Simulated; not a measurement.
A series of calculations on CH4N2O and related structures

## 1. Relaxation

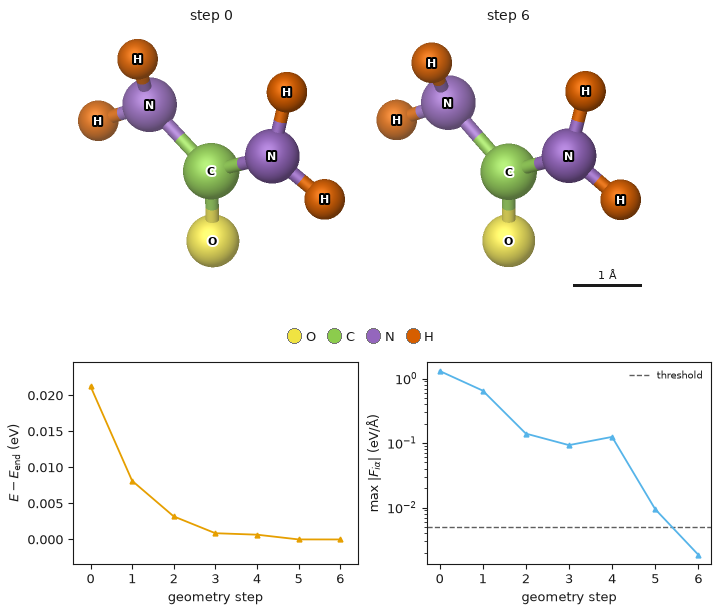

First and last geometry of a relaxation of CH4N2O, with the history of the run. The picture is a ball-and-stick view, seen at a tilt.

It is one of the separated products of a reaction.

These are results of RKS PBE0-D4/def2-TZVP, not measurements.

Input file:
```yaml
crystal:
  periodic: [false, false, false]
  atoms:
    - {symbol: O, position_ang: [-1.039874, -0.677096, -0.237233]}
    - {symbol: C, position_ang: [0.039406, -0.596282, 0.337974]}
    - {symbol: N, position_ang: [0.401662, -1.501777, 1.301075]}
    - {symbol: N, position_ang: [0.944308, 0.381982, 0.076687]}
    - {symbol: H, position_ang: [0.607884, 1.134614, -0.514733]}
    - {symbol: H, position_ang: [1.378819, -1.660806, 1.476020]}
    - {symbol: H, position_ang: [-0.185875, -2.317160, 1.335393]}
    - {symbol: H, position_ang: [1.663401, 0.590489, 0.745150]}
basis:
  gaussian: {orbitals: def2-TZVP}
hamiltonian: {xc: pbe0, dispersion: d4}
relax: {f_tol: 0.005, max_steps: 200}
```

Q: Read the history and describe the run.

A: It converged. H8 moves most after the best rigid fit: 0.075 Å. By element the largest moves are H 0.075 Å, N 0.046 Å, O 0.017 Å, C 0.014 Å. Near-neighbour distances that change, for instance: C2–N4 1.358 → 1.376 Å, O1–C2 1.226 → 1.211 Å, C2–N3 1.371 → 1.376 Å. Bond angles that change, for instance: H5–N4–H8 118.1° → 115.2°. After 6 geometry steps the energy has fallen by 0.021 eV. Largest force component: 1.3 eV/Å at the start, 0.0019 eV/Å at the end.

## 2. Relaxation

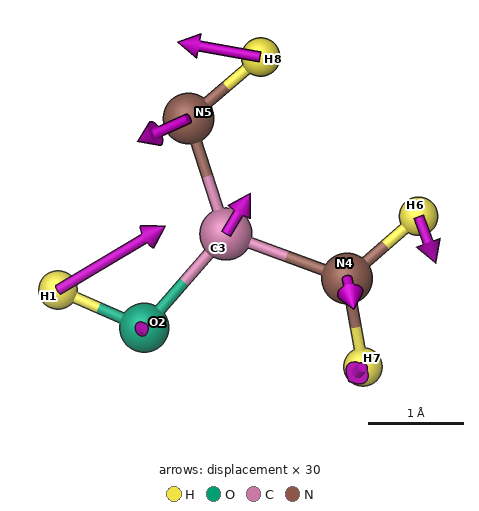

A relaxation of CH4N2O. The starting structure is drawn; purple arrows show the displacements, 30 times their true length. The two geometries are superimposed by the best rigid fit.

Style: ball-and-stick. Shown from a free direction.



These are results of RKS PBE0-D4/def2-TZVP, not measurements.

The input:
```yaml
crystal:
  periodic: [false, false, false]
  atoms:
    - {symbol: H, position_ang: [-1.156539, 0.129819, -0.854267]}
    - {symbol: O, position_ang: [-1.032362, -0.651652, -0.254912]}
    - {symbol: C, position_ang: [0.124917, -0.496846, 0.374823]}
    - {symbol: N, position_ang: [0.353382, -1.513712, 1.254460]}
    - {symbol: N, position_ang: [0.868256, 0.525863, 0.162003]}
    - {symbol: H, position_ang: [1.293064, -1.651201, 1.578004]}
    - {symbol: H, position_ang: [-0.202026, -2.342613, 1.130792]}
    - {symbol: H, position_ang: [1.717440, 0.518270, 0.711286]}
basis:
  gaussian: {orbitals: def2-TZVP}
hamiltonian: {xc: pbe0, dispersion: d4}
relax: {f_tol: 0.005, max_steps: 200}
```

Q: Which element moves most?

A: Hydrogen: up to 0.046 Å, against 0.022 Å for nitrogen.

Q: What did the optimiser do to the structure, and how much energy did it gain?

A: Over 7 geometry steps the energy falls by 1.03 kcal/mol. Largest force component: 1.5 eV/Å at the start, 0.00076 eV/Å at the end. H1 moves most after the best rigid fit: 0.046 Å. Largest moves by element: H 0.046 Å, N 0.022 Å, C 0.017 Å, O 0.005 Å. Among the contacts that change: H1–O2 0.993 → 0.965 Å, O2–C3 1.327 → 1.347 Å, C3–N5 1.282 → 1.268 Å. Among the angles between lasting bonds that change: N4–C3–N5 127.2° → 129.8°, H1–O2–C3 107.7° → 105.2°.

## 3. Reaction

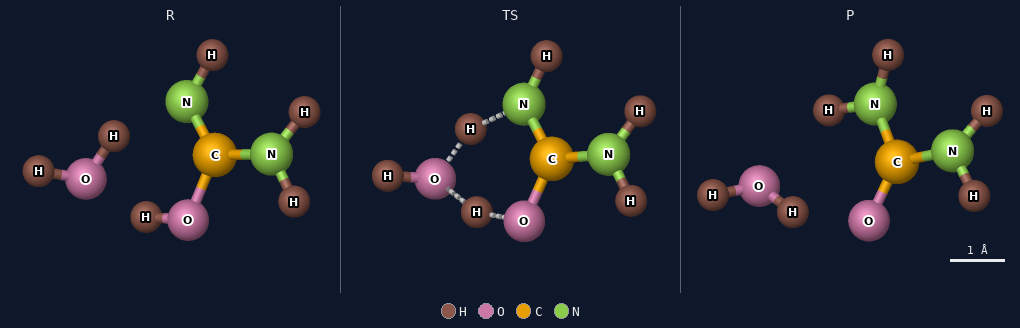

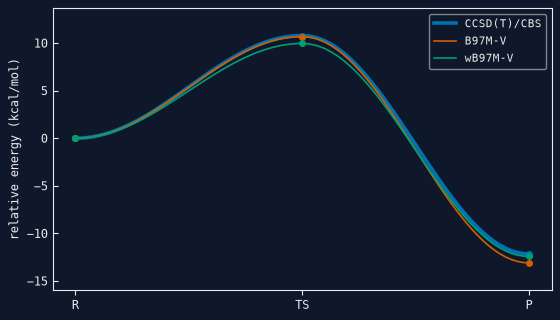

A reaction step of CH$_{6}$N$_{2}$O$_{2}$, with its energy diagram. The picture is a ball-and-stick view, seen at a tilt. Dashed sticks mark bonds that form or break.

Stationary points at PBE0-D4/def2-TZVP, single-point energies with CCSD(T)/CBS, B97M-V, wB97M-V (def2-TZVPP where no basis is named). The energies are electronic, without zero-point or thermal terms, and both ends are the minima reached downhill from the saddle, with any fragments still in contact. CCSD(T)/CBS stands for a frozen-core estimate: MP2 correlation extrapolated from def2-TZVPP and def2-QZVPP, CCSD(T) minus MP2 from the smaller set.

### Describe the step and its energetics.

From R over the saddle to P, bonds form: H–O (1.71 → 1.28 → 0.98 Å), H–N (1.78 → 1.29 → 1.01 Å). Bonds break: H–O (0.99 → 1.16 → 1.82 Å), H–O (0.99 → 1.20 → 2.01 Å). The saddle has one imaginary mode, 1415i cm⁻¹. With CCSD(T)/CBS the barrier is 10.8 kcal/mol from R and 23.0 kcal/mol from P, and P lies 12.2 kcal/mol below R.

```tsv
level	barrier from R (kcal/mol)	barrier from P (kcal/mol)	P less R (kcal/mol)
CCSD(T)/CBS	10.8	23.0	−12.2
B97M-V	10.7	23.8	−13.1
wB97M-V	10.0	22.4	−12.4
```

Against CCSD(T)/CBS, B97M-V comes closest on the barrier from R (−0.1 kcal/mol) and wB97M-V misses most (−0.8 kcal/mol).

Wall-clock times, where recorded: B97M-V/def2-TZVPP (3 runs, 11 atoms), 6.5 s each; wB97M-V/def2-TZVPP (3 runs, 11 atoms), 6.5 s each; PBE0-D4/def2-TZVP relaxation (2 runs, 8 atoms), 10 to 12 s each; PBE0-D4/def2-TZVP vibrational analysis (3 runs, 11 atoms), 1.8 min each. They ran on 4 threads (processor not recorded). This isn't a like-for-like benchmark. The program was a development build.
